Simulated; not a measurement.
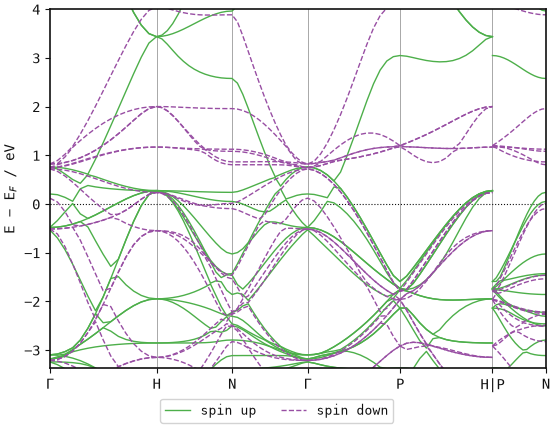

Band structure. Energies are counted from the Fermi level.

### Which Bravais lattice do the labels of the path belong to?

A body-centred cubic lattice: the path Γ–H–N–Γ–P–H|P–N runs through the special points of its Brillouin zone.

This input was run:

```
crystal:
  lattice:
    - [-3.6097931799, 3.6097931799, 3.6097931799]
    - [3.6097931799, -3.6097931799, 3.6097931799]
    - [3.6097931799, 3.6097931799, -3.6097931799]
  atoms:
    - { symbol: Mn, position: [0.0, 0.0, 0.0], spin: 4.96 }
    - { symbol: I, position: [0.5, 0.5, 0.5] }
    - { symbol: I, position: [0.5, 0.0, 0.0] }
    - { symbol: I, position: [0.0, 0.0, 0.5] }
    - { symbol: I, position: [0.0, 0.5, 0.0] }
basis:
  ecutwfc: 420
kpoints:
  mp_grid: { grid: [8, 8, 8] }
  band_path:
    path:
      - [[0.0, 0.0, 0.0], [0.5, -0.5, 0.5], [0.0, 0.0, 0.5], [0.0, 0.0, 0.0], [0.25, 0.25, 0.25], [0.5, -0.5, 0.5]]
      - [[0.25, 0.25, 0.25], [0.0, 0.0, 0.5]]
    npoints: 14
hamiltonian:
  xc: pbe
scf:
  occupations: { method: gaussian, width: 0.1 }
  n_extra_bands: 12
output:
  forces: true
  stress: true
  eigenvalues: true
  populations: true
  dos: { projected: true, de: 0.02, nscf_kmesh: { grid: [10, 10, 10] } }
  bader: true
  write_density: true
  write_potential: true
  elf: true
  volumetric_format: npy
magnetization:
  spin_polarized: true
checkpoint:
  read: start.run
  write: ck
  compress: false
  write_wavefunctions: false
  write_every: 100000
```

Command:
```bash
dft run input.yaml --threads 1 --pin off --max-ram 2048MiB --backend cpu --events-out ev --progress --plain --runs-dir out
```

### Is there a gap at the Fermi level?

A metal: 6 spin-up and 3 spin-down bands cross the Fermi level along this path.

### On which lines of the path do bands cross the Fermi level?

Bands cross the Fermi level on every line of the path.

The structure is an invented one, so it need not be a known or stable phase.

Time and hardware: the calculation behind this (5 atoms in its input, 3 SCF iterations) needed 2 min (wall time) on one thread of Arm Neoverse V2, with a peak memory of 0.98 GiB. The host was shared with other jobs. The program was a development build.
